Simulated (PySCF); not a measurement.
# C2H3F3OSi: NMR shifts, electronic excitations and K edges in gas and solvents, part 2 of 2

PySCF 2.14.0. Atoms count from 0.

## (8) Core excitations: BHandHLYP/def2-SVPD+aug-pcX-1+pcseg-1

The job: settings as JSON, then the geometry in Å.

```
{"job": {"kind": "xas", "xc": "BHandHLYP", "basis": {"default": "aug-pcX-1", "H": "pcseg-1", "Si": "def2-SVPD"}}, "charge": 0, "multiplicity": 1}
O      0.033692    -1.915854     0.269123
C     -0.067747    -0.729010     0.115566
Si     1.469222     0.359885    -0.363162
C     -1.438302    -0.048454     0.306554
F     -2.379322    -0.900875     0.659110
F     -1.329983     0.893933     1.246744
F     -1.793035     0.547217    -0.834666
H      2.435223     0.227936     0.762695
H      1.092946     1.784322    -0.576559
H      2.027917    -0.239638    -1.606096
```

Method: core-valence-separated TDA BHandHLYP/aug-pcX-1 H:pcseg-1 Si:def2-SVPD, K edges, non-relativistic, gas phase.

Standard output:

```text
coarse grid: 10000 points
cycle   1  E = -741.6127933047  dE =  1.066e+00  |g| = 1.143e+00  |ddm| = 3.483e+00
cycle   2  E = -741.3136269191  dE =  2.992e-01  |g| = 1.786e+00  |ddm| = 2.130e+00
cycle   3  E = -741.8520096174  dE = -5.384e-01  |g| = 1.828e-01  |ddm| = 1.439e+00
cycle   4  E = -741.8567215905  dE = -4.712e-03  |g| = 9.131e-02  |ddm| = 1.670e-01
cycle   5  E = -741.8580520104  dE = -1.330e-03  |g| = 1.153e-02  |ddm| = 7.340e-02
cycle   6  E = -741.8580810201  dE = -2.901e-05  |g| = 4.028e-03  |ddm| = 1.413e-02
cycle   7  E = -741.8580854972  dE = -4.477e-06  |g| = 1.331e-03  |ddm| = 7.405e-03
final grid: 96480 points
cycle   8  E = -741.9026443798  dE = -9.041e-05  |g| = 3.773e-03  |ddm| = 2.626e-02
cycle   9  E = -741.9026437207  dE =  6.591e-07  |g| = 3.842e-03  |ddm| = 4.417e-03
cycle  10  E = -741.9026458200  dE = -2.099e-06  |g| = 7.595e-04  |ddm| = 2.725e-03
cycle  11  E = -741.9026458968  dE = -7.686e-08  |g| = 4.299e-04  |ddm| = 7.449e-04
cycle  12  E = -741.9026459258  dE = -2.897e-08  |g| = 4.031e-05  |ddm| = 3.059e-04
cycle  13  E = -741.9026459262  dE = -4.338e-10  |g| = 1.961e-05  |ddm| = 5.484e-05
converged SCF energy = -741.9026459262

C K edge
   eV          f      from atoms
  282.687   0.07204   C1
  288.574   0.02758   C1
  289.431   0.00789   C1
  289.769   0.00036   C1
  290.158   0.02399   C3
  290.296   0.01025   C1
  290.772   0.00118   C1
  290.878   0.00677   C1
  291.028   0.00067   C1
  291.448   0.00142   C1
  291.768   0.00085   C1
  292.124   0.01713   C1

O K edge
   eV          f      from atoms
  527.965   0.05477   O0
  534.731   0.00062   O0
  535.342   0.00806   O0
  535.643   0.00088   O0
  536.046   0.00361   O0
  536.262   0.00066   O0
  536.488   0.00292   O0
  536.518   0.00192   O0

F K edge
   eV          f      from atoms
  685.600   0.01325   F6
  685.620   0.01177   F5
  686.126   0.00148   F4
  687.453   0.02645   F4
  688.085   0.00464   F5
  688.098   0.00329   F6
  688.376   0.05253   F5 F6
  688.379   0.01312   F6 F5
  688.468   0.01339   F4
  689.000   0.00828   F5
  689.028   0.00938   F6
  689.275   0.00297   F4
  689.284   0.00211   F5
  689.295   0.00301   F6
  689.373   0.00628   F4
  689.423   0.00420   F4
```

Run time: 17 s. Hardware: 1 thread of AMD EPYC 7B13, shared host; peak memory 0.91 GiB.

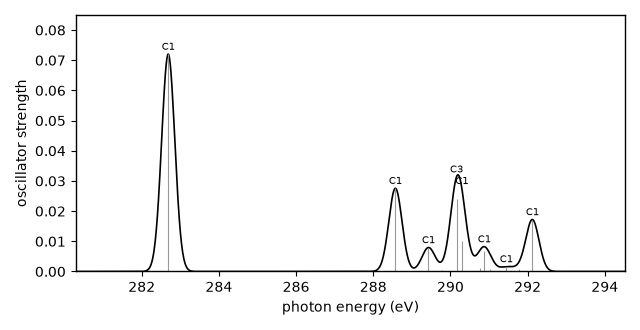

The C K edge. Lines are broadened to a width of 0.40 eV (Gaussian).

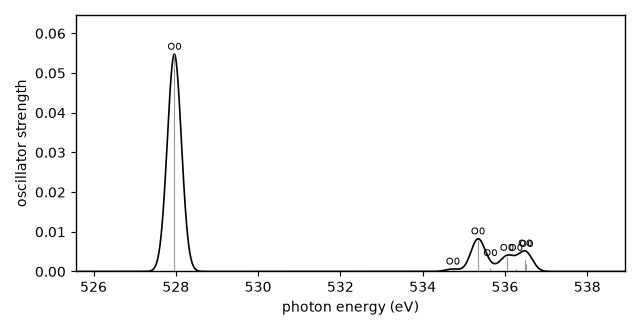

The O K edge. Lines are broadened to a width of 0.40 eV (Gaussian).

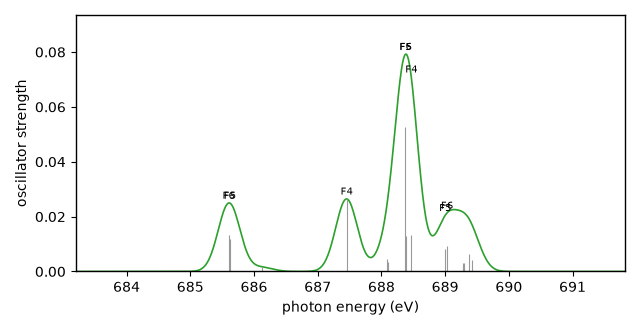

The F K edge. Lines are broadened to a width of 0.40 eV (Gaussian).

## (9) Run by run: NMR shifts

Shifts (ppm), means over like atoms, with basis size and wall time:

| run | C1 | C3 | H7 | O0 | Si2 | F4 | functions | time |
| --- | --- | --- | --- | --- | --- | --- | --- | --- |
| PBE0/pcSseg-1 in acetone | 229.1 | 120.0 | 4.29 | 812.8 | -80.1 | -95.6 | 141 | 12 s |
| PBE0/pcSseg-1 in tetrahydrofuran | 228.4 | 119.8 | 4.28 | 817.8 | -80.5 | -95.9 | 141 | 9.2 s |

The continuum's effect on the ground state:

| solvent | ε | polarisation energy (Eh) | μ (D) |
| --- | --- | --- | --- |
| tetrahydrofuran | 7.43 | -0.0041 | 2.56 |
| acetone | 20.49 | -0.0049 | 2.62 |

## (10) Run by run: electronic excitations

Excitations and ground-state properties, with basis size and wall time:

| run | lowest singlet (eV) | brightest (eV) | f | gap (eV) | α (Å³) | μ (D) | functions | time |
| --- | --- | --- | --- | --- | --- | --- | --- | --- |
| PBE0/def2-SVPD | 3.41 | 7.71 | 0.250 | 5.61 | 8.58 | 2.28 | 180 | 18 s |
| PBE0/def2-SVPD in acetone | 3.47 | 7.85 | 0.313 | 5.67 | 10.90 | 2.85 | 180 | 14 s |
| PBE0/def2-SVPD in tetrahydrofuran | 3.46 | 7.82 | 0.312 | 5.66 | 10.53 | 2.78 | 180 | 14 s |

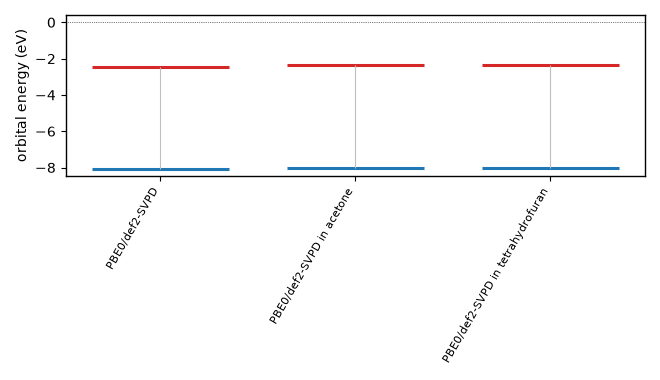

HOMO (blue) and LUMO (red) run by run.

The continuum's effect on the ground state:

| solvent | ε | polarisation energy (Eh) | μ (D) |
| --- | --- | --- | --- |
| tetrahydrofuran | 7.43 | -0.0041 | 2.78 |
| acetone | 20.49 | -0.0049 | 2.85 |

## (11) What came out

What follows sums up all 2 parts.

| quantity | value |
| --- | --- |
| point group | C1 |
| rotational constants (main isotopes) | 3.28, 1.62, 1.36 GHz |
| 13C shifts against TMS (PBE0/pcSseg-1, acetone) | 229.1, 120.0 ppm |
| 1H shifts against TMS (PBE0/pcSseg-1, acetone, means over atoms taken as alike) | 4.29 ppm |
| 17O shifts against H2O (PBE0/pcSseg-1, acetone) | 812.8 ppm |
| 29Si shifts against TMS (PBE0/pcSseg-1, acetone) | -80.1 ppm |
| 19F shifts against CFCl3 (PBE0/pcSseg-1, acetone, means over atoms taken as alike) | -95.6 ppm |
| lowest singlet (PBE0/def2-SVPD) | 3.41 eV (364 nm), f = 0.001 |
| brightest single state of those computed | state 6, 7.71 eV, f = 0.250 |
| C K edge | first line 282.69 eV, strongest 282.69 eV (f = 0.072) |
| O K edge | first line 527.97 eV, strongest 527.97 eV (f = 0.055) |
| F K edge | first line 685.60 eV, strongest 688.38 eV (f = 0.053) |
| range of the shift of O0 | 812.8 to 817.8 ppm |
| range of the lowest singlet | 3.41 to 3.47 eV |

At PBE0/pcSseg-1: The widest tensor belongs to O0: span 1695 ppm, with a paramagnetic part of -868 ppm. The first singlet state (HOMO→LUMO 0.98) lies at 3.41 eV and is dark; of the 6 states computed, the strongest absorption comes from state 6 at 7.71 eV (the last computed, so partners may be missing). At the C edge the strongest single line lifts a 1s electron of C1 into LUMO (weight 0.88), and it is the first line. At the O edge the strongest single line lifts a 1s electron of O0 into LUMO (weight 0.90), and it is the first line. At the F edge the strongest single line lifts a 1s electron of F5 and F6 into several orbitals, led by LUMO+1 (weight 0.16), 2.8 eV above the first line. Absolute edge energies from this method are off by several eV; spacings are better. Across the 2 runs the shift of O0 moves most, between 812.8 (PBE0/pcSseg-1 in acetone) and 817.8 ppm (PBE0/pcSseg-1 in tetrahydrofuran). The continuum holds electrostatics alone: no hydrogen bonds to the solvent, and the gas-phase geometry is kept. The lowest singlet runs from 3.41 eV (PBE0/def2-SVPD) to 3.47 eV (PBE0/def2-SVPD in acetone), while the orbital gap spans 5.61 to 5.67 eV. The lowest state need not be the same one in every run.
